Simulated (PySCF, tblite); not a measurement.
# C₃H₇GeNS+ (doublet): geometry, infrared bands and EPR parameters

What infrared bands and EPR parameters should C₃H₇GeNS+ (doublet) (`[CH3][GeH2][S+]CC#N`) show?

The runs use tblite 0.8.0 and PySCF 2.14.0, with density-fitted response routines of our own; the level of theory stands in each step. All values are computed, except where a source is named. Atoms count from 0, in the outputs and in this text.

## Step 1: The molecule as given

13 atoms, charge 1, multiplicity 2; geometry from: force field or distance geometry start.

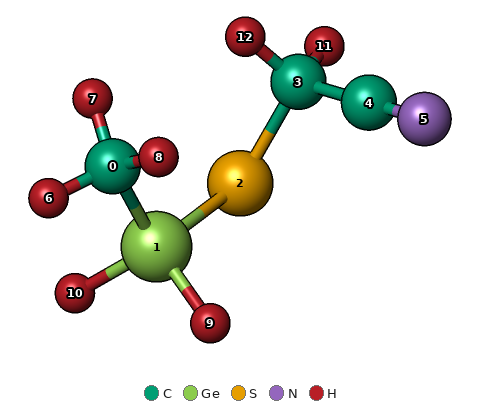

As it starts; carbon teal, germanium green, sulfur amber, nitrogen purple, hydrogen red, atoms numbered.

## Step 2: Geometry optimisation with GFN2-xTB

The job: settings as JSON, then the geometry in Å.

```
{"job": {"kind": "relax", "xc": "GFN2-xTB", "basis": "xTB"}, "charge": 1, "multiplicity": 2}
C     -1.776800     0.497200    -0.484500
Ge    -1.096500    -0.893500     0.645000
S      0.994100    -1.467600     0.273400
C      2.012700    -0.158400    -0.450900
C      2.234500     0.922400     0.500900
N      2.394100     1.798200     1.256000
H     -2.891200     0.331900    -0.529200
H     -1.427400     0.445300    -1.536500
H     -1.610600     1.527200    -0.111900
H     -1.290000    -0.395600     2.125100
H     -1.956800    -2.199500     0.475600
H      2.948700    -0.597900    -0.824100
H      1.460900     0.190600    -1.356500
```

Launch:

```
$ OMP_NUM_THREADS=1 python probes_run.py task.json out
```

This one command runs all jobs of the session in turn.

The program printed:

```text
step      E/eV     max force
  0    -477.50641    3.532
  1    -477.37773   11.038
  2    -477.72458    0.713
  3    -477.75426    0.483
  4    -477.79065    0.343
  5    -477.80001    0.323
  6    -477.81725    0.331
  7    -477.82849    0.278
  8    -477.84045    0.243
  9    -477.84766    0.216
 10    -477.85389    0.242
 11    -477.86037    0.259
 12    -477.86529    0.199
 13    -477.86796    0.135
 14    -477.86946    0.106
 15    -477.87053    0.089
 16    -477.87147    0.105
 17    -477.87221    0.082
 18    -477.87282    0.066
 19    -477.87345    0.069
 20    -477.87435    0.081
 21    -477.87565    0.120
 22    -477.87738    0.128
 23    -477.87933    0.154
 24    -477.88134    0.135
 25    -477.88361    0.143
 26    -477.88664    0.154
 27    -477.89019    0.175
 28    -477.89328    0.205
 29    -477.89569    0.169
 30    -477.89786    0.127
 31    -477.90066    0.147
 32    -477.90487    0.205
 33    -477.90976    0.203
 34    -477.91290    0.111
 35    -477.91414    0.079
 36    -477.91483    0.099
 37    -477.91560    0.104
 38    -477.91654    0.090
 39    -477.91776    0.071
 40    -477.91836    0.071
 41    -477.91956    0.084
 42    -477.92075    0.092
 43    -477.92181    0.079
 44    -477.92244    0.064
 45    -477.92297    0.059
 46    -477.92366    0.078
 47    -477.92452    0.100
 48    -477.92532    0.083
 49    -477.92586    0.050
 50    -477.92620    0.041
 51    -477.92650    0.044
 52    -477.92687    0.058
 53    -477.92735    0.062
 54    -477.92806    0.098
 55    -477.92914    0.098
 56    -477.93091    0.118
 57    -477.93258    0.122
 58    -477.93426    0.115
 59    -477.93581    0.166
 60    -477.93809    0.143
 61    -477.94070    0.247
 62    -477.94388    0.148
 63    -477.94551    0.154
 64    -477.94702    0.125
 65    -477.94812    0.111
 66    -477.95044    0.216
 67    -477.95288    0.269
 68    -477.95511    0.137
 69    -477.95656    0.298
 70    -477.95833    0.128
 71    -477.96024    0.092
 72    -477.96424    0.171
 73    -477.96792    0.224
 74    -477.96991    0.157
 75    -477.97170    0.325
 76    -477.97353    0.103
 77    -477.97514    0.108
 78    -477.97827    0.202
 79    -477.98172    0.549
 80    -477.98679    0.573
 81    -477.98732    0.430
 82    -477.99529    0.770
 83    -478.00062    0.675
 84    -478.00489    0.326
 85    -478.00691    0.119
 86    -478.00868    0.136
 87    -478.00980    0.069
 88    -478.01044    0.070
 89    -478.01093    0.154
 90    -478.01116    0.126
 91    -478.01146    0.086
 92    -478.01188    0.080
 93    -478.01236    0.072
 94    -478.01285    0.077
 95    -478.01324    0.076
 96    -478.01358    0.073
 97    -478.01394    0.062
 98    -478.01429    0.050
 99    -478.01470    0.045
100    -478.01522    0.054
101    -478.01578    0.050
102    -478.01620    0.039
103    -478.01639    0.044
104    -478.01650    0.050
105    -478.01660    0.037
106    -478.01672    0.023
107    -478.01680    0.025
108    -478.01683    0.030
109    -478.01685    0.025
110    -478.01688    0.023
111    -478.01693    0.018
112    -478.01700    0.023
113    -478.01708    0.027
114    -478.01715    0.022
115    -478.01720    0.018
116    -478.01724    0.019
117    -478.01729    0.021
118    -478.01735    0.023
119    -478.01742    0.020
120    -478.01749    0.016
121    -478.01759    0.020
122    -478.01771    0.025
123    -478.01785    0.029
124    -478.01797    0.025
125    -478.01807    0.024
126    -478.01817    0.039
127    -478.01828    0.045
128    -478.01841    0.060
129    -478.01853    0.030
130    -478.01862    0.086
131    -478.01881    0.028
132    -478.01907    0.028
133    -478.01929    0.100
134    -478.01945    0.031
135    -478.01953    0.024
136    -478.01958    0.068
137    -478.01961    0.011
138    -478.01962    0.008
```

Along the way: (not every step is listed) (the energy doesn't fall at every step)

```csv
step,energy from step 0 (eV),largest force (eV/Å)
0,0.0000,3.5324
1,0.1287,11.0380
2,-0.2182,0.7127
3,-0.2478,0.4830
4,-0.2842,0.3426
5,-0.2936,0.3231
6,-0.3108,0.3314
7,-0.3221,0.2777
8,-0.3340,0.2434
20,-0.3679,0.0812
32,-0.3985,0.2053
44,-0.4160,0.0635
56,-0.4245,0.1183
68,-0.4487,0.1375
80,-0.4804,0.5735
92,-0.5055,0.0805
104,-0.5101,0.0505
116,-0.5108,0.0190
128,-0.5120,0.0602
133,-0.5129,0.1005
134,-0.5130,0.0314
135,-0.5131,0.0242
136,-0.5132,0.0677
137,-0.5132,0.0112
138,-0.5132,0.0082
```

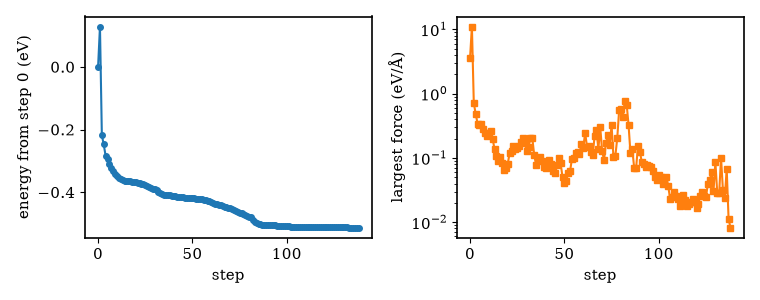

Energy and largest force along the relaxation.

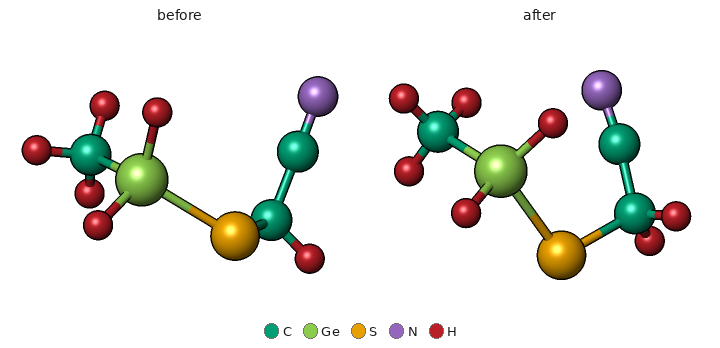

The geometry before (left) and after (right).

Close pairs (by a distance rule), those that changed most:

```csv
bond,before (Å),after (Å),change (Å)
Ge1–S2,2.200,2.302,+0.102
C0–Ge1,1.916,1.988,+0.071
Ge1–H9,1.574,1.506,-0.067
Ge1–H10,1.573,1.509,-0.064
C0–H6,1.127,1.089,-0.039
C4–N5,1.167,1.142,-0.025
C3–C4,1.457,1.434,-0.023
C3–H12,1.116,1.094,-0.022
```

The end geometry stands in the next job.

## Step 3: Vibrational analysis with GFN2-xTB

The job: settings as JSON, then the geometry in Å.

```
{"job": {"kind": "ir", "xc": "GFN2-xTB", "basis": "xTB"}, "charge": 1, "multiplicity": 2}
C     -1.960135     0.645274    -0.341719
Ge    -0.948770    -0.822823     0.537057
S      0.806536    -1.401239    -0.834754
C      2.176066    -0.312708    -0.338889
C      1.658439     0.907746     0.208448
N      1.143012     1.840955     0.617726
H     -2.877307     0.785768     0.228178
H     -2.210258     0.375163    -1.366338
H     -1.368601     1.559553    -0.318225
H     -0.316574    -0.466154     1.857039
H     -1.681818    -2.141511     0.542135
H      2.777881    -0.835729     0.413107
H      2.797139    -0.133808    -1.221492
```

The program printed:

```text
mode    cm-1     km/mol
  1      29.4     13.33
  2      71.5      2.24
  3     106.6      1.60
  4     121.0      1.14
  5     127.8      0.41
  6     179.4      2.51
  7     296.8      0.52
  8     359.8      0.99
  9     401.3     15.75
 10     487.2      0.37
 11     528.4     16.85
 12     555.1     11.37
 13     573.9     11.89
 14     696.2     33.45
 15     759.8    174.83
 16     764.1     20.76
 17     777.8     17.53
 18     796.8     35.84
 19     979.1      2.94
 20    1010.3     18.27
 21    1163.5     19.12
 22    1241.4     89.99
 23    1321.1     75.23
 24    1362.2      7.50
 25    1371.7     15.96
 26    1914.0     52.86
 27    1986.6    165.24
 28    2389.5     88.80
 29    2917.5     47.51
 30    2957.4     48.52
 31    2980.0     51.72
 32    2997.3      3.08
 33    3001.3      0.18
```

Which atoms move in the most intense modes:

```csv
cm⁻¹,km/mol,atoms
760,174.8,"H9 42 %, H10 36 %"
1241,90.0,"H8 30 %, H7 29 %, H6 28 %, C0 13 %"
1321,75.2,"H12 47 %, H11 42 %"
1914,52.9,"H10 58 %, H9 41 %"
1987,165.2,"H9 58 %, H10 40 %"
2390,88.8,"C4 60 %, N5 40 %"
2957,48.5,H12 91 %
2980,51.7,"H8 54 %, H7 24 %, H6 20 %"
```

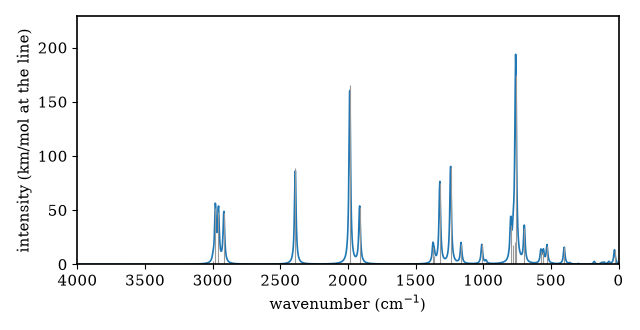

The infrared spectrum from these modes, unscaled. Lines are broadened to a width of 14 cm⁻¹ (Lorentzian).

## Step 4: g tensor and hyperfine couplings: B3LYP/def2-TZVP-core+pcH-1

The job, as its differences from that of step 3:

```diff
@@ -1,2 +1,2 @@
-{"job": {"kind": "ir", "xc": "GFN2-xTB", "basis": "xTB"}, "charge": 1, "multiplicity": 2}
+{"job": {"kind": "epr", "basis": "pcH-1"}, "charge": 1, "multiplicity": 2}
 C     -1.960135     0.645274    -0.341719
```

Method: UKS B3LYP, def2-TZVP-core on Ge, pcH-1 on C H N S, non-relativistic, mean-field spin-orbit, GIAO.

The program printed:

```text
UKS, coarse grid
  cycle   1  E = -2648.06731958  |g| = 1.39e+00
  cycle   2  E = -2646.95442815  |g| = 1.60e+00
  cycle   3  E = -2647.53604512  |g| = 1.23e+00
  cycle   4  E = -2648.19555126  |g| = 2.84e-01
  cycle   5  E = -2648.21600757  |g| = 1.82e-01
  cycle   6  E = -2648.22884928  |g| = 5.41e-02
  cycle   7  E = -2648.23046646  |g| = 1.92e-02
  cycle   8  E = -2648.23060093  |g| = 7.56e-03
  cycle   9  E = -2648.23063453  |g| = 3.70e-03
  cycle  10  E = -2648.23064607  |g| = 1.13e-03
  cycle  11  E = -2648.23064934  |g| = 7.65e-04
UKS, final grid
  cycle   1  E = -2648.23064827  |g| = 7.09e-04
  cycle   2  E = -2648.23064771  |g| = 1.47e-03
  cycle   3  E = -2648.23064875  |g| = 2.89e-04
  cycle   4  E = -2648.23064882  |g| = 1.48e-04
  cycle   5  E = -2648.23064888  |g| = 1.09e-04
  cycle   6  E = -2648.23064890  |g| = 2.53e-05
  cycle   7  E = -2648.23064890  |g| = 1.40e-05
E = -2648.23064890 Eh   <S^2> = 0.7540 (exact 0.7500)
g shifts (ppm)      1          2          3
  rmc          -232       -232       -232
  gc             -5         42         43
  oz_so        -298      21771      68520
  total        -534      21583      68331
hyperfine (MHz)  atom isotope    a_iso     a_fc   dipolar eigenvalues
    0   13C      21.25      21.13     -9.43     -9.22     18.64
    1  73Ge      17.04      17.47     -4.15      1.29      2.86
    2   33S      28.33      24.62    -83.74    -80.93    164.67
    3   13C     -14.00     -14.46     -3.51     -2.44      5.95
    4   13C       8.96       8.91     -1.85     -0.71      2.56
    5   14N       0.04       0.03     -0.99     -0.27      1.25
    6    1H      12.90      12.90     -4.62     -1.43      6.05
    7    1H      -4.51      -4.52     -4.82      0.87      3.94
    8    1H       0.56       0.56     -4.56      0.64      3.92
    9    1H      47.36      47.35     -2.15     -1.15      3.29
   10    1H      28.53      28.48     -2.18     -1.41      3.59
   11    1H     102.90     102.84     -5.68     -1.82      7.50
   12    1H      35.28      35.17     -4.01     -2.84      6.86
```

It took 2.7 min on 1 thread of Arm Neoverse V1, shared host; peak memory 1.2 GiB.

Principal g values 2.00179, 2.02390, 2.07065; g(iso) = 2.03211, against 2.00232 for a free electron.

Mean a(iso) over the nuclei that a row names, and the largest dipolar term of the row (other rows stand at the frozen geometry):

```csv
nuclei,isotope,a(iso) (MHz),"a(iso) (G, at g = 2.0023)",largest dipolar term (MHz)
"H11, H12",1H,69.1,24.7,7.5
"H9, H10",1H,37.9,13.5,3.6
S2,33S,28.3,10.1,164.7
C0,13C,21.3,7.6,18.6
Ge1,73Ge,17.0,6.1,-4.1
C3,13C,-14.0,-5.0,5.9
C4,13C,9.0,3.2,2.6
"H6, H7, H8",1H,3.0,1.1,6.0
N5,14N,0.0,0.0,1.3
```

Mulliken spin populations:

C0 0.10; Ge1 -0.03; S2 0.86; C3 -0.03; C4 0.01; N5 0.01; H6 0.00; H7 0.00; H8 0.00; H9 0.02; H10 0.01; H11 0.04; H12 0.01

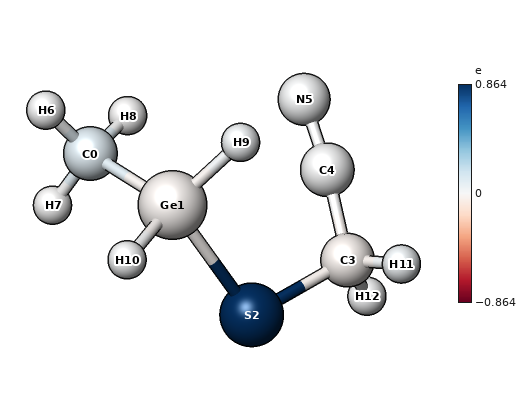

Mulliken spin populations, as colours on the atoms.

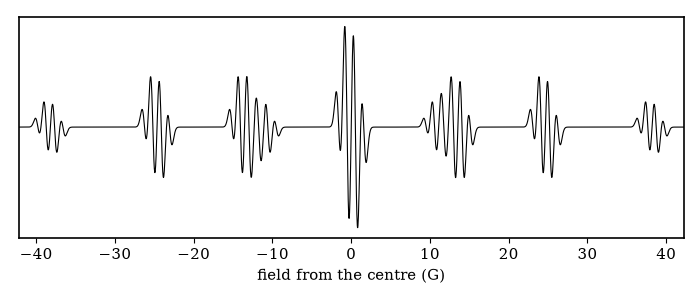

First-order isotropic spectrum (first derivative, main isotopes with spin only, couplings over 0.8 MHz, Gaussian width 0.3 G; couplings of the frozen geometry, rotation of groups not averaged beyond the rows shown).

Orbitals, density, ELF and potential are computed afterwards from the orbital file.

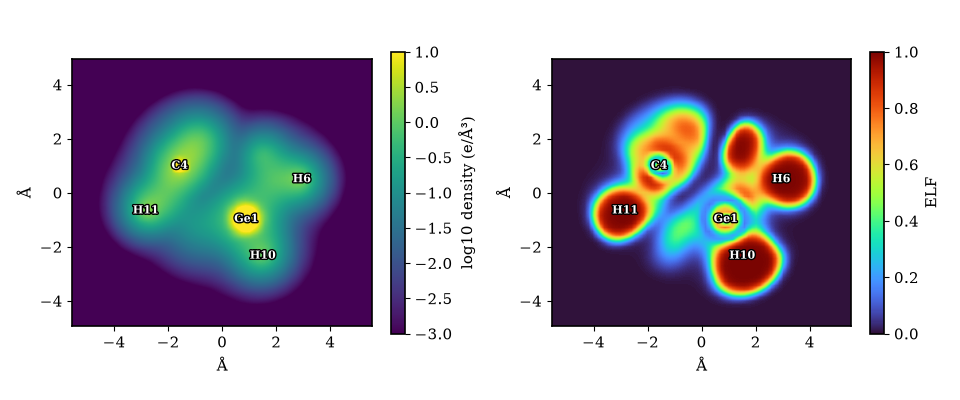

Density (left) and ELF (right) in a plane through or near 5 of the atoms.

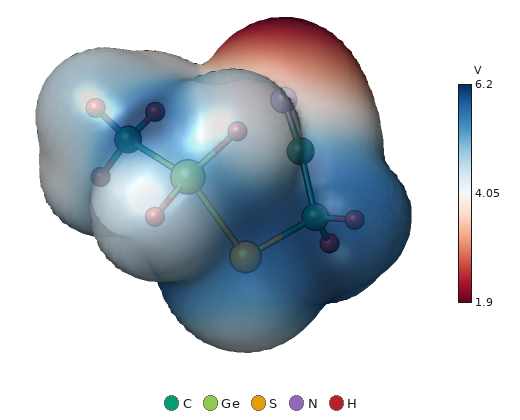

Electrostatic potential on the surface of density 0.002 e/bohr³; red is low, blue high. It runs from 1.90 V near N5 to 6.20 V near H11.

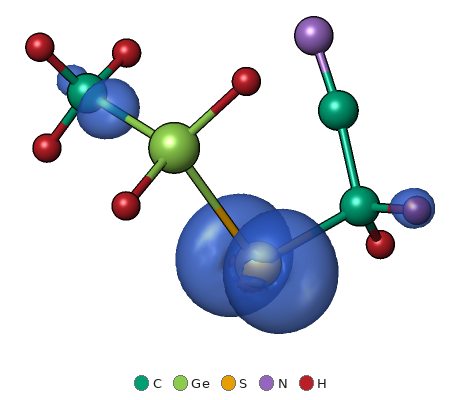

Spin density at ±0.05 e/Å³ (alpha excess blue, beta excess red).

## Step 5: Summary of results

| quantity | value |
| --- | --- |
| strongest single infrared mode (GFN2-xTB) | 760 cm⁻¹, 175 km/mol |
| zero-point energy (GFN2-xTB) | 53.2 kcal/mol |
| g(iso) (B3LYP) | 2.03211 |
| ⟨S²⟩ | 0.754 (exact 0.75) |
| largest a(iso) (averaged by class) | 1H on H11, H12, 69.1 MHz |

**Reading.** Over 138 steps the energy fell by 0.513 eV; of the close pairs, Ge1–S2 changed most, 2.200 to 2.302 Å. No mode is imaginary among the 33: a minimum at this level. The strongest single mode, at 760 cm⁻¹, moves mainly H9 and H10. Unscaled tight-binding wavenumbers are off by several per cent, some by more. Its intensities can rank the bands wrongly. S2 carries the largest spin population, 0.86 e. The isotropic g lies 29.8 ppt above the free-electron value. The hyperfine terms hold no scalar relativity, which the heavier nuclei need. These values are for one conformer; the search (at its own cheap level) found 2 more, at 0.91, 0.91 kcal/mol, and measured spectra average over such forms.
